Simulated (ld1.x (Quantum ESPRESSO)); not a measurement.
**Mn: generating and testing an RRKJ potential**

Task: generate the file, and judge it by its errors in other configurations, its logarithmic derivatives, its ghosts and its cutoff.

The numbers are computed with ld1.x (Quantum ESPRESSO) 7.5 (PBE, scalar-relativistic, spin-unpolarised reference atom).

## (1) The atom and the settings

Typed settings, in words:

* element: manganese (Mn, Z = 25)
* type: norm-conserving RRKJ (Kleinman–Bylander form)
* frozen core: [Ar]
* valence charge: 7
* reference configuration: 3d5 4s2 4p0
* partial waves: 4s (bound): rc 2.75 bohr; 3d (bound): rc 0.85 bohr; 4p (bound, empty): rc 3.55 bohr
* local potential: the p channel
* core correction: Bessel-smoothed model core, default radius (core density twice the valence density)

## (2) Generation

Input file Mn.in:

```
 &input
   title='Mn', zed=25., rel=1, dft='PBE', iswitch=3,
   config='[Ar] 3d5 4s2 4p0',
   nld=3, rlderiv=3.85, eminld=-2.0, emaxld=5.0, deld=0.02
 /
 &inputp
   pseudotype=2, tm=.false., rho0=0.01, lloc=1,
   nlcc=.true., new_core_ps=.true.,
   file_pseudopw='Mn.UPF', file_wfcaegen='ae.wfc', file_wfcncgen='nc.wfc', file_beta='beta', file_chi='chi'
 /
3
4S  1  0   2.00   0.00  2.75  2.75  0.0
3D  3  2   5.00   0.00  0.85  0.85  0.0
4P  2  1   0.00   0.00  3.55  3.55  0.0
 &test
   configts(1)='3d5 4s2 4p0'
 /
```

Launch:

```
$ ld1.x < Mn.in > Mn.out
```

What the program wrote to Mn.out (without the banner and most projector matrices):

```text
     Program LD1 v.7.5
     --------------------------- All-electron run ----------------------------

     Mn
     scalar relativistic calculation

     atomic number is 25.00
     dft =PBE   lsd =0 sic =0 latt =0  beta=0.20 tr2=1.0E-14
     Exchange-correlation= PBE
                           (   1   4   3   4   0   0   0)
     mesh =1187 r(mesh) = 100.09544 a.u. xmin = -7.00 dx = 0.01250
     1 Ry =  13.60569312 eV, c = 137.03599908

     n l     nl                  e(Ry)          e(Ha)          e(eV)
     1 0     1S 1( 2.00)      -472.5632      -236.2816     -6429.5493
     2 0     2S 1( 2.00)       -54.6792       -27.3396      -743.9485
     2 1     2P 1( 6.00)       -46.3180       -23.1590      -630.1890
     3 0     3S 1( 2.00)        -6.3120        -3.1560       -85.8792
     3 1     3P 1( 6.00)        -4.0125        -2.0063       -54.5931
     3 2     3D 1( 5.00)        -0.4977        -0.2488        -6.7709
     4 0     4S 1( 2.00)        -0.3753        -0.1877        -5.1069
     4 1     4P 1( 0.00)        -0.1007        -0.0504        -1.3704

     final scf error:  4.0E-15 reached in  30 iterations

     Etot =   -2316.594182 Ry,   -1158.297091 Ha,  -31518.869530 eV

     Ekin =    2342.158424 Ry,    1171.079212 Ha,   31866.688766 eV
     Encl =   -5530.002709 Ry,   -2765.001355 Ha,  -75239.519833 eV
     Eh   =     975.096519 Ry,     487.548260 Ha,   13266.864008 eV
     Exc  =    -103.846416 Ry,     -51.923208 Ha,   -1412.902472 eV

     normalization and overlap integrals

     s(1S/1S) =  1.000000  <r> =   0.0609  <r2> =    0.0050  r(max) =   0.0400
     s(2S/2S) =  1.000000  <r> =   0.2794  <r2> =    0.0922  r(max) =   0.2331
     s(2P/2P) =  1.000000  <r> =   0.2471  <r2> =    0.0751  r(max) =   0.1885
     s(3S/3S) =  1.000000  <r> =   0.8515  <r2> =    0.8370  r(max) =   0.7361
     s(3P/3P) =  1.000000  <r> =   0.9042  <r2> =    0.9647  r(max) =   0.7547
     s(3D/3D) =  1.000000  <r> =   1.2233  <r2> =    2.0288  r(max) =   0.7642
     s(4S/4S) =  1.000000  <r> =   3.0940  <r2> =   11.1372  r(max) =   2.5058
     s(4P/4P) =  1.000000  <r> =   4.5354  <r2> =   24.7127  r(max) =   3.4251

     ------------------------ End of All-electron run ------------------------

     --------------------- Generating NC pseudopotential ---------------------

      Generating local pot.: lloc=1, matching radius rcloc =   3.5500

      Computing core charge for nlcc:

       r > 1.08 : true rho core
      Core charge pseudized with two Bessel functions
      Integrated core pseudo-charge :  10.43

      Wfc   4S  rcut= 2.735  Estimated cut-off energy=        6.09 Ry
      Using 4 Bessel functions for this wfc, rho(0) = 0.010
      This function has    0 nodes for 0 < r <    2.735

      Wfc   3D  rcut= 0.845  Estimated cut-off energy=      322.76 Ry
      This function has    0 nodes for 0 < r <    0.845

     ------------------- End of pseudopotential generation -------------------

     [... the all-electron block is printed once more ...]


     Computing logarithmic derivative in   3.85702
     Computing logarithmic derivative in   3.85702
     Computing the partial wave expansion
     R is outside the sphere for l=    0 j= 0.00
       no projector for channel:   1
     R is outside the sphere for l=    2 j= 0.00

     ---------------------- Testing the pseudopotential ----------------------

     Mn
     scalar relativistic calculation

     atomic number is 25.00   valence charge is  7.00
     dft =PBE   lsd =0 sic =0 latt =0  beta=0.20 tr2=1.0E-14
     mesh =1187 r(mesh) = 100.09544 xmin = -7.00 dx = 0.01250

     n l     nl             e AE (Ry)        e PS (Ry)    De AE-PS (Ry)
     3 2     3D   1( 5.00)       -0.49765       -0.49765        0.00000
     1 0     4S   1( 2.00)       -0.37535       -0.37535        0.00000
     2 1     4P   1( 0.00)       -0.10072       -0.10072        0.00000

     eps = 1.6E-16  iter =  4

     Etot =   -2316.594182 Ry,   -1158.297091 Ha,  -31518.869530 eV
     Etotps =   -49.929140 Ry,     -24.964570 Ha,    -679.320551 eV

     Ekin =      58.719986 Ry,      29.359993 Ha,     798.926109 eV
     Encl =     -49.096427 Ry,     -24.548213 Ha,    -667.990916 eV
     Ehrt =      27.773644 Ry,      13.886822 Ha,     377.879672 eV
     Ecxc =     -30.016872 Ry,     -15.008436 Ha,    -408.400345 eV
     (Ecc =     -19.687482 Ry,      -9.843741 Ha,    -267.861839 eV)
     Epseu=     -57.309471 Ry,     -28.654735 Ha,    -779.735070 eV

     ---------------------- End of pseudopotential test ----------------------
```

Wall time 1.3 s (1 thread, shared host). This counts the later configuration tests of the new file too.

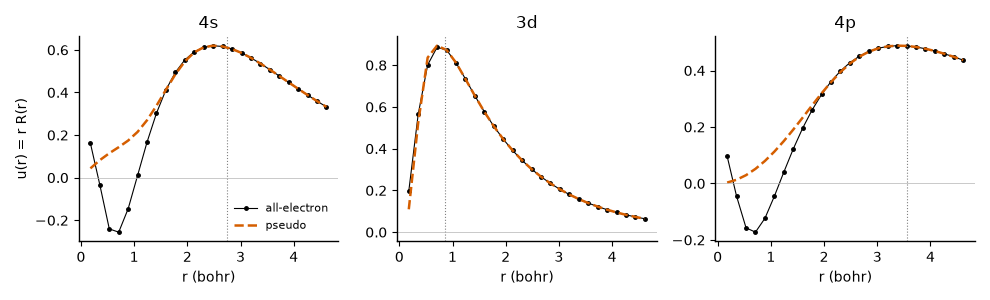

Bound waves of the atom and their pseudo partners (4s, 3d, 4p), with the matching radii dotted. The curves join 26 sampled radii, too few to resolve the innermost nodes.

## (3) Transferability test

Input file Mn.test.in:

```
 &input
   title='Mn', zed=25., rel=1, dft='PBE', iswitch=2,
   config='[Ar] 3d5 4s2 4p0'
 /
 &test
   file_pseudo='Mn.UPF', nconf=8,
   configts(1)='3d5 4s2 4p0',
   configts(2)='3d5 4s1 4p0',
   configts(3)='3d5 4s0 4p0',
   configts(4)='3d4 4s0 4p0',
   configts(5)='3d5 4s1.5 4p0',
   configts(6)='3d4 4s2 4p0',
   configts(7)='3d4 4s2 4p1',
   configts(8)='3d5 4s1 4p1'
 /
```

Launch:

```
$ ld1.x < Mn.test.in > Mn.test.out
```

Mn.test.out, the pseudopotential blocks, each with the warnings that came before it:

```text
     ---------------------- Testing the pseudopotential ----------------------

     Mn
     scalar relativistic calculation

     atomic number is 25.00   valence charge is  7.00
     dft =PBE   lsd =0 sic =0 latt =0  beta=0.20 tr2=1.0E-14
     mesh =1187 r(mesh) = 100.09544 xmin = -7.00 dx = 0.01250

     n l     nl             e AE (Ry)        e PS (Ry)    De AE-PS (Ry)
     3 2     3D   1( 5.00)       -0.49765       -0.49765        0.00000
     1 0     4S   1( 2.00)       -0.37535       -0.37535        0.00000
     2 1     4P   1( 0.00)       -0.10072       -0.10072        0.00000

     eps = 2.1E-15  iter = 15

     Etot =   -2316.594182 Ry,   -1158.297091 Ha,  -31518.869530 eV
     Etotps =   -49.929140 Ry,     -24.964570 Ha,    -679.320550 eV

     Ekin =      58.719986 Ry,      29.359993 Ha,     798.926113 eV
     Encl =     -49.096427 Ry,     -24.548213 Ha,    -667.990914 eV
     Ehrt =      27.773644 Ry,      13.886822 Ha,     377.879670 eV
     Ecxc =     -30.016872 Ry,     -15.008436 Ha,    -408.400345 eV
     (Ecc =     -19.687482 Ry,      -9.843741 Ha,    -267.861839 eV)
     Epseu=     -57.309471 Ry,     -28.654735 Ha,    -779.735074 eV

     ---------------------- End of pseudopotential test ----------------------

     ---------------------- Testing the pseudopotential ----------------------

     Mn
     [...]
     n l     nl             e AE (Ry)        e PS (Ry)    De AE-PS (Ry)
     3 2     3D   1( 5.00)       -1.09569       -1.09704        0.00135
     1 0     4S   1( 1.00)       -0.87298       -0.87527        0.00229
     2 1     4P   1( 0.00)       -0.52869       -0.53120        0.00251

     eps = 5.8E-15  iter = 13

     Etot =   -2315.975618 Ry,   -1157.987809 Ha,  -31510.453542 eV
     Etotps =   -49.309405 Ry,     -24.654703 Ha,    -670.888637 eV
     dEtot_ae =       0.618564 Ry
     dEtot_ps =       0.619734 Ry,   Delta E=      -0.001170 Ry

     [...]
     ---------------------- End of pseudopotential test ----------------------

     Warning: n=3, l=2 expected 0 nodes, found 1
     ---------------------- Testing the pseudopotential ----------------------

     Mn
     [...]
     n l     nl             e AE (Ry)        e PS (Ry)    De AE-PS (Ry)
     3 2     3D   1( 5.00)       -1.78734       -1.78689       -0.00045
     1 0     4S   1( 0.00)       -1.42860       -1.43039        0.00179
     2 1     4P   1( 0.00)       -1.02115       -1.02835        0.00720  !

     eps = 3.1E-16  iter =  9

     Etot =   -2314.829120 Ry,   -1157.414560 Ha,  -31494.854637 eV
     Etotps =   -48.160274 Ry,     -24.080137 Ha,    -655.253902 eV
     dEtot_ae =       1.765062 Ry
     dEtot_ps =       1.768866 Ry,   Delta E=      -0.003804 Ry

     [...]
     ---------------------- End of pseudopotential test ----------------------

     ---------------------- Testing the pseudopotential ----------------------

     Mn
     [...]
     n l     nl             e AE (Ry)        e PS (Ry)    De AE-PS (Ry)
     3 2     3D   1( 4.00)       -3.02839       -3.13198        0.10359  !
     1 0     4S   1( 0.00)       -2.21721       -2.20666       -0.01055  !
     2 1     4P   1( 0.00)       -1.72124       -1.74214        0.02090  !

     eps = 9.2E-15  iter =  8

     Etot =   -2312.438988 Ry,   -1156.219494 Ha,  -31462.335241 eV
     Etotps =   -45.722342 Ry,     -22.861171 Ha,    -622.084150 eV
     dEtot_ae =       4.155194 Ry
     dEtot_ps =       4.206798 Ry,   Delta E=      -0.051604 Ry

     [...]
     ---------------------- End of pseudopotential test ----------------------

     ---------------------- Testing the pseudopotential ----------------------

     Mn
     [...]
     n l     nl             e AE (Ry)        e PS (Ry)    De AE-PS (Ry)
     3 2     3D   1( 5.00)       -0.78360       -0.78421        0.00061
     1 0     4S   1( 1.50)       -0.61587       -0.61697        0.00110
     2 1     4P   1( 0.00)       -0.30421       -0.30506        0.00085

     eps = 1.3E-15  iter = 12

     Etot =   -2316.347180 Ry,   -1158.173590 Ha,  -31515.508893 eV
     Etotps =   -49.681855 Ry,     -24.840927 Ha,    -675.956067 eV
     dEtot_ae =       0.247002 Ry
     dEtot_ps =       0.247285 Ry,   Delta E=      -0.000283 Ry

     [...]
     ---------------------- End of pseudopotential test ----------------------

     ---------------------- Testing the pseudopotential ----------------------

     Mn
     [...]
     n l     nl             e AE (Ry)        e PS (Ry)    De AE-PS (Ry)
     3 2     3D   1( 4.00)       -1.48633       -1.59333        0.10700  !
     1 0     4S   1( 2.00)       -0.99661       -1.00323        0.00663  !
     2 1     4P   1( 0.00)       -0.61290       -0.61776        0.00487

     eps = 2.0E-15  iter =  9

     Etot =   -2315.624946 Ry,   -1157.812473 Ha,  -31505.682401 eV
     Etotps =   -48.913585 Ry,     -24.456793 Ha,    -665.503231 eV
     dEtot_ae =       0.969236 Ry
     dEtot_ps =       1.015554 Ry,   Delta E=      -0.046318 Ry

     [...]
     ---------------------- End of pseudopotential test ----------------------

     ---------------------- Testing the pseudopotential ----------------------

     Mn
     [...]
     n l     nl             e AE (Ry)        e PS (Ry)    De AE-PS (Ry)
     3 2     3D   1( 4.00)       -0.95515       -1.05436        0.09921  !
     1 0     4S   1( 2.00)       -0.52826       -0.53105        0.00279
     2 1     4P   1( 1.00)       -0.19277       -0.19239       -0.00038

     eps = 4.9E-15  iter = 15

     Etot =   -2316.020807 Ry,   -1158.010403 Ha,  -31511.068361 eV
     Etotps =   -49.310951 Ry,     -24.655476 Ha,    -670.909672 eV
     dEtot_ae =       0.573375 Ry
     dEtot_ps =       0.618188 Ry,   Delta E=      -0.044813 Ry

     [...]
     ---------------------- End of pseudopotential test ----------------------

     ---------------------- Testing the pseudopotential ----------------------

     Mn
     [...]
     n l     nl             e AE (Ry)        e PS (Ry)    De AE-PS (Ry)
     3 2     3D   1( 5.00)       -0.61256       -0.61468        0.00212
     1 0     4S   1( 1.00)       -0.44785       -0.44818        0.00034
     2 1     4P   1( 1.00)       -0.15570       -0.15584        0.00014

     eps = 8.3E-15  iter = 23

     Etot =   -2316.310673 Ry,   -1158.155336 Ha,  -31515.012189 eV
     Etotps =   -49.645446 Ry,     -24.822723 Ha,    -675.460708 eV
     dEtot_ae =       0.283509 Ry
     dEtot_ps =       0.283693 Ry,   Delta E=      -0.000184 Ry

     [...]
     ---------------------- End of pseudopotential test ----------------------
```

Energies count from the reference configuration 3d5 4s2 4p0; the error is all-electron less pseudo. A star marks tests that logged a warning.

| valence configuration | charge | ΔE all-electron (eV) | error AE − PS (meV) |
| --- | --- | --- | --- |
| 3d5 4s1 4p0 | +1 | 8.416 | -16 |
| 3d5 4s0 4p0 * | +2 | 24.015 | -52 |
| 3d4 4s0 4p0 | +3 | 56.534 | -702 |
| 3d5 4s1.5 4p0 | +0.5 | 3.361 | -3.9 |
| 3d4 4s2 4p0 | +1 | 13.187 | -630 |
| 3d4 4s2 4p1 | 0 | 7.801 | -610 |
| 3d5 4s1 4p1 | 0 | 3.857 | -2.5 |

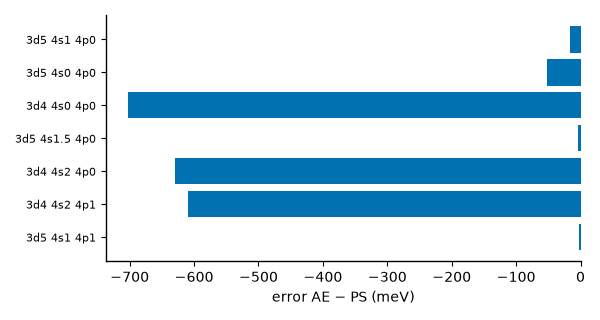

Error of the potential in each test configuration.

## (4) Logarithmic derivatives

Taken from the files of the generation run. The phase is arctan(r·u′/u) with u = r·R, unwrapped, with energies in Ry. A pole is an energy at which the radial function vanishes at the test radius. The pseudo phase is shifted by a multiple of π to meet the all-electron one at the reference energy. Levels narrower than the energy grid can be missing from the poles. The last column is the largest difference on the grid between −1 and +1 Ry.

| channel | radius (bohr) | reference (Ry) | poles AE | poles PS | window around the reference with phases within 0.05 rad (Ry) | largest difference near zero (rad) |
| --- | --- | --- | --- | --- | --- | --- |
| s | 3.86 | -0.38 | 0.01, 3.23 | 0.02, 4.28 | below 0.8 | 0.065 |
| p | 3.86 | -0.10 | 0.58, 3.89 | 0.57, 3.37 | below 1.3 | 0.012 |
| d | 3.86 | -0.50 | -0.48, 1.64 | -0.48, 1.99 | below 0.2 | 0.374 |

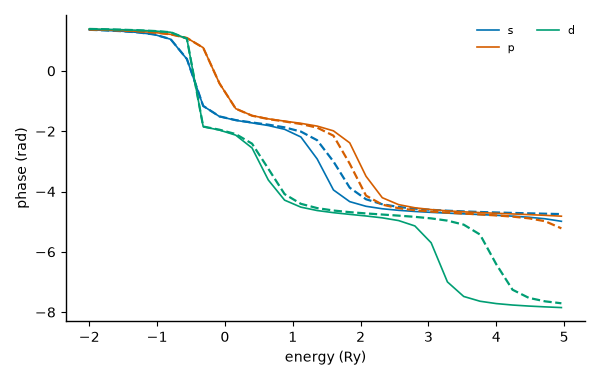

Phases by channel: all-electron solid, pseudo dashed.

## (5) Cutoff and ghost test in a Bessel basis

A separate test, outside the generator: the pseudo-atom's Hamiltonian at the reference potential is diagonalised in spherical Bessel functions j_l(qr) that vanish at 20 bohr, with q² up to the cutoff.

All-electron valence levels (Ry): 4s -0.3754, 3d -0.4976, 4p -0.1007. The lowest levels of each channel (Ry) by cutoff; the last column sums, over occupied levels, occupation times the distance from the level at 400 Ry. A positive value at high cutoff is not a bound level.

| cutoff (Ry) | s #1 | s #2 | d #1 | p #1 | f #1 | Σ f·Δε (mRy) |
| --- | --- | --- | --- | --- | --- | --- |
| 8 | -3.8982 | -0.3598 | 0.0556 | -0.1007 | 0.1098 | 2797.8 |
| 18 | -9.0389 | -0.3744 | 0.0555 | -0.1007 | 0.1098 | 2768.1 |
| 30 | -9.9816 | -0.3753 | 0.0553 | -0.1007 | 0.1098 | 2765.3 |
| 50 | -10.0109 | -0.3754 | 0.0543 | -0.1007 | 0.1098 | 2760.2 |
| 80 | -10.0123 | -0.3754 | 0.0134 | -0.1007 | 0.1098 | 2555.6 |
| 120 | -10.0127 | -0.3754 | -0.3704 | -0.1007 | 0.1098 | 636.8 |
| 180 | -10.0128 | -0.3754 | -0.4930 | -0.1007 | 0.1098 | 23.5 |
| 200 | -10.0128 | -0.3754 | -0.4968 | -0.1007 | 0.1098 | 4.5 |
| 230 | -10.0128 | -0.3754 | -0.4977 | -0.1007 | 0.1098 | 0.4 |
| 300 | -10.0128 | -0.3754 | -0.4977 | -0.1007 | 0.1098 | 0.1 |
| 400 | -10.0128 | -0.3754 | -0.4977 | -0.1007 | 0.1098 | 0.0 |

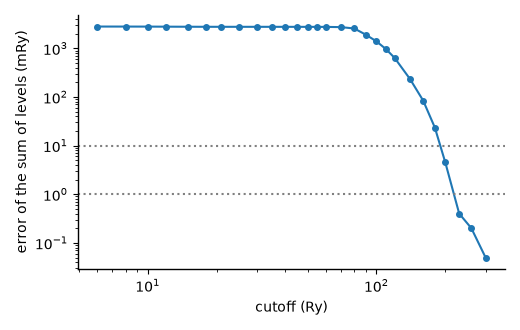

Occupation-weighted error of the valence levels against the cutoff; the dotted lines mark 10 and 1 mRy.

The sum stays within 10 mRy from 200 Ry and within 1 mRy from 230 Ry. The sum leaves out empty levels, which can need more. Ghost test: ghost state, bound below the all-electron valence or empty levels of the same l: s at -136.2 eV.

## (6) What came out

| quantity | value |
| --- | --- |
| cutoffs for 10 and 1 mRy, occupied levels | 200 Ry and 230 Ry |
| bound ghosts | s at -136.23 eV |
| largest test error (AE − PS) | -702 meV, for 3d4 4s0 4p0 |
| largest phase difference near zero energy, channels read | 0.374 rad |

What this shows: A bound ghost (s) makes it unfit for use: electrons can fall into a state that the atom doesn't have. By total energies transferability is poor: the largest error is 702 meV on 56.5 eV, for 3d4 4s0 4p0. That test lies far up in energy; among those under 40 eV, nearer to bonding, the largest error is 630 meV. The potential is very hard: the looser tolerance needs 200 Ry. The slowest occupied level is 3d: taken alone it needs 200 Ry to come within 1 mRy, against 18 Ry for 4s. Near zero energy the largest phase difference among the channels read is 0.37 rad, in the d channel. These are tests on the free atom; a crystal test is still owed.
